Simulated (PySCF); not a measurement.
## Excited-state calculation, with input and output: C2H6GeS2

The run: excited-state calculation of C2H6GeS2. Method and program: TDDFT PBE0/def2-SVPD, vertical, gas phase, core orbitals frozen in the response (PySCF 2.14.0).

The geometry comes from this level: GFN2-xTB.

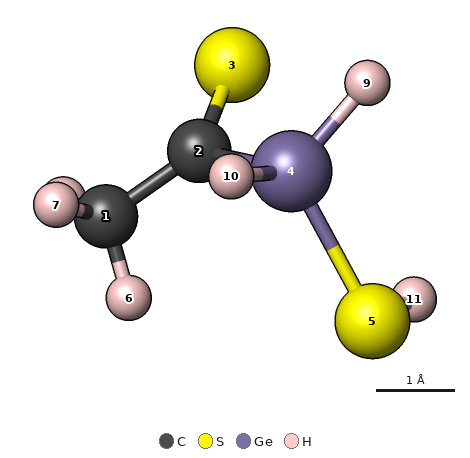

*The input geometry (ball-and-stick view, seen at a tilt; atoms are numbered from 1 in the order of the input). Sticks mark near contacts.*

Bond lengths as drawn: C–C 1.48 Å, C–Ge 1.99 Å, C–H 1.09 Å, C–S 1.62 Å, Ge–H 1.51 Å, Ge–S 2.21 Å and H–S 1.33 Å.

Input:
```
{"job": {"kind": "uv", "xc": "PBE0", "basis": "def2-SVPD", "nstates": 6, "ntriplets": 2}, "charge": 0, "multiplicity": 1}
C     -1.524776    -0.711904    -0.012080
C     -0.617274     0.329190    -0.543988
S     -0.846461     1.056215    -1.974030
Ge     0.990728     0.829877     0.513815
S      2.451148    -0.827740     0.510602
H     -0.958778    -1.630867     0.163096
H     -1.914493    -0.392014     0.957319
H     -2.350448    -0.915023    -0.691462
H      1.583861     2.070421    -0.104045
H      0.659140     1.068388     1.968180
H      2.532779    -0.873874    -0.813371
```

The first line tells a small driver script what to run in PySCF; the rest is the geometry in Å.

Machine: 1 CPU thread, shared host.

Launch command:
```bash
OMP_NUM_THREADS=1 python <driver script> task.json out
```

The program's output:
```
coarse grid: 45240 points
cycle   1  E = -2951.9708126553  dE = -2.156e-01  |g| = 4.857e-01  |ddm| = 4.307e+00
cycle   2  E = -2951.9171626880  dE =  5.365e-02  |g| = 6.822e-01  |ddm| = 1.496e+00
cycle   3  E = -2952.0106859367  dE = -9.352e-02  |g| = 1.674e-01  |ddm| = 9.797e-01
cycle   4  E = -2952.0183861511  dE = -7.700e-03  |g| = 3.329e-02  |ddm| = 2.379e-01
cycle   5  E = -2952.0186716981  dE = -2.855e-04  |g| = 8.371e-03  |ddm| = 6.255e-02
cycle   6  E = -2952.0186951868  dE = -2.349e-05  |g| = 1.147e-03  |ddm| = 2.065e-02
cycle   7  E = -2952.0186955380  dE = -3.512e-07  |g| = 3.868e-04  |ddm| = 3.069e-03
final grid: 91184 points
cycle   8  E = -2952.0186725018  dE = -4.928e-08  |g| = 4.767e-04  |ddm| = 6.339e-03
cycle   9  E = -2952.0186723829  dE =  1.189e-07  |g| = 8.052e-04  |ddm| = 2.145e-03
cycle  10  E = -2952.0186725626  dE = -1.797e-07  |g| = 1.627e-04  |ddm| = 1.216e-03
cycle  11  E = -2952.0186725706  dE = -7.945e-09  |g| = 1.135e-05  |ddm| = 2.534e-04
cycle  12  E = -2952.0186725706  dE = -3.502e-11  |g| = 4.123e-06  |ddm| = 3.308e-05
```

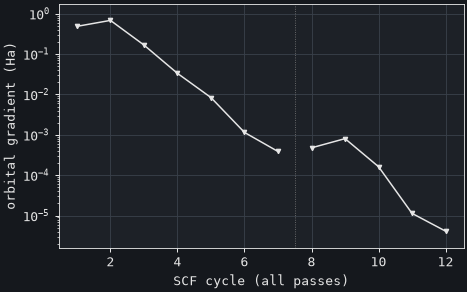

*Convergence of the self-consistent field: orbital gradient against the SCF cycle. The dotted line marks the change from a coarse to the final integration grid.*

The first 7 cycles use a coarse grid, the final grid takes over at cycle 8, and the field converges after 12 cycles in all.

```
converged SCF energy = -2952.0186725706

Static polarisability (au): isotropic 99.570, principal 83.335 92.796 122.580

Singlet excitations
state   eV       nm        f      main configurations
  1   2.1539    575.6   0.00057   H->L 0.99
  2   3.9797    311.5   0.00673   H-1->L 0.98
  3   5.3456    231.9   0.01799   H->L+1 0.71, H-2->L 0.14, H-3->L 0.09
  4   5.4765    226.4   0.02877   H-3->L 0.51, H-4->L 0.21, H->L+1 0.19
  5   5.5117    224.9   0.02017   H->L+2 0.86, H-2->L 0.08
  6   5.6120    220.9   0.14750   H-2->L 0.54, H->L+3 0.12, H-4->L 0.12

Triplet excitations (Tamm-Dancoff, eV): 1.6196 3.2072
```

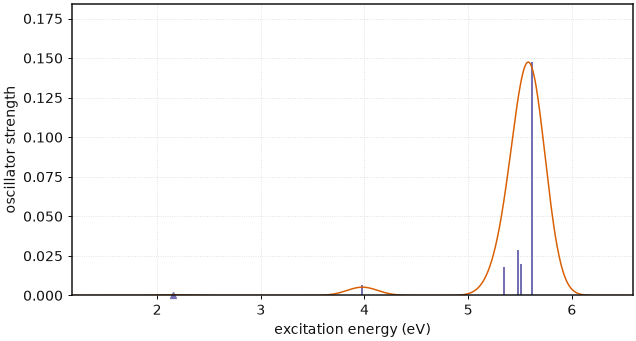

*Computed excitations as sticks (degenerate states added up, dark ones marked on the axis), with a Gaussian envelope of 0.35 eV full width at half maximum, scaled to the tallest.*

Of the 6 states the lowest lies at 2.15 eV (f = 0.001); the strongest line is at 5.61 eV, or 221 nm (f = 0.147).

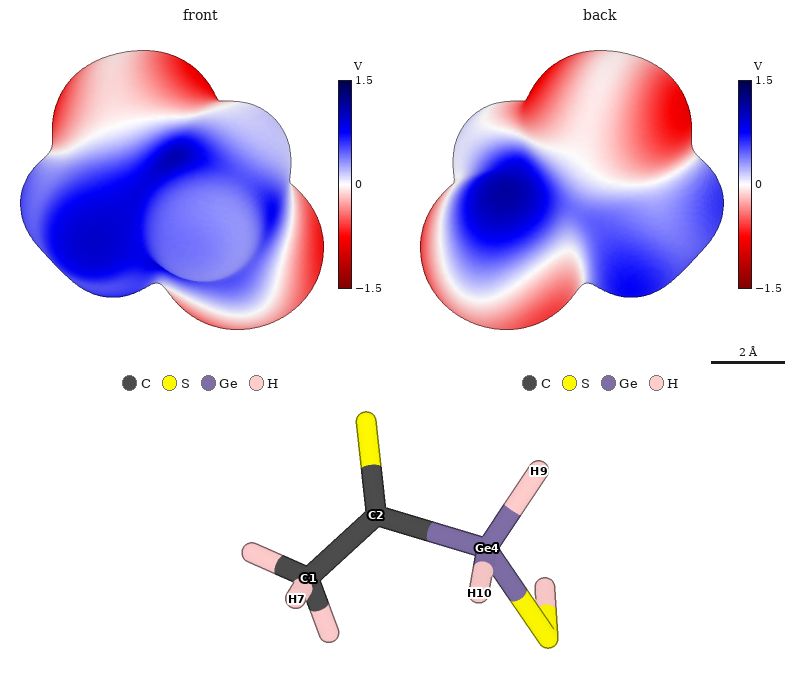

*The molecular electrostatic potential painted on the density surface at 0.001 e/bohr³, seen at a tilt and from behind; the colour scale runs from red (negative) to blue (positive). The bare structure is drawn below in the same view.*

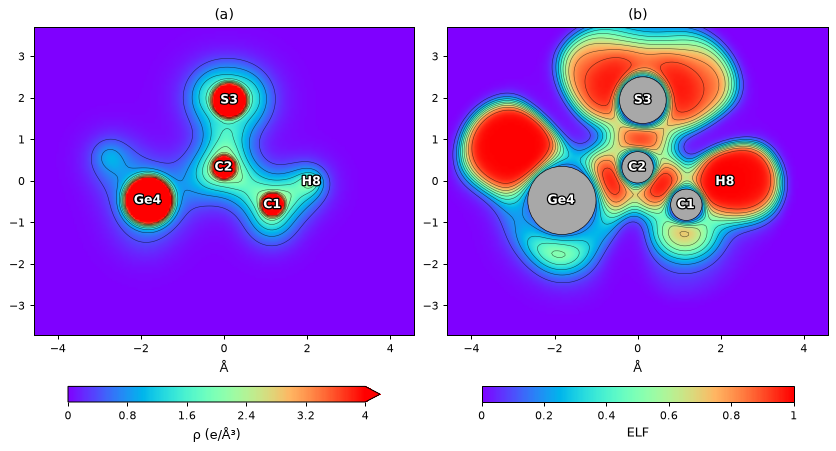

*(a) electron density; (b) electron localisation function on the plane of atoms S3, C2 and Ge4. Grey discs, where drawn, cover atomic cores.*

Atoms in the plane: C, S, Ge and H. C–C (1.48 Å): ρ at the midpoint is about 1.8 e/Å³; the ELF peaks at about 0.95 between the atoms, which marks a covalent bond. C–S (1.62 Å): ρ at the midpoint is about 1.7 e/Å³; the ELF peaks at about 0.90 between the atoms (localised, shared-pair bonding). C–Ge (1.99 Å): ρ is about 0.85 e/Å³ halfway; the ELF peaks at about 0.95 in the valence shell of C, 0.7 Å from its nucleus, and is about 0.70 at the midpoint. C–H (1.09 Å): ρ at the midpoint is about 2 e/Å³; the ELF climbs to about 1 towards the hydrogen, as it does in any bond to H (a covalent bond by its length).

Summary:

| quantity | value |
| --- | --- |
| outcome | converged |
| total energy | −2952.018673 hartree |
| HOMO | −6.48 eV |
| LUMO | −2.62 eV |
| dipole moment | 1.48 D |
| mean polarisability | 99.57 a.u. |
| lowest singlet excitation | 2.15 eV |
| wall time | 25 s |
| peak memory | 0.82 GiB |

Notes:

Spin–orbit coupling is left out, which matters for the heavy atoms.

Hardware used: one thread of Intel Xeon Platinum 8488C. The machine was shared with other jobs.
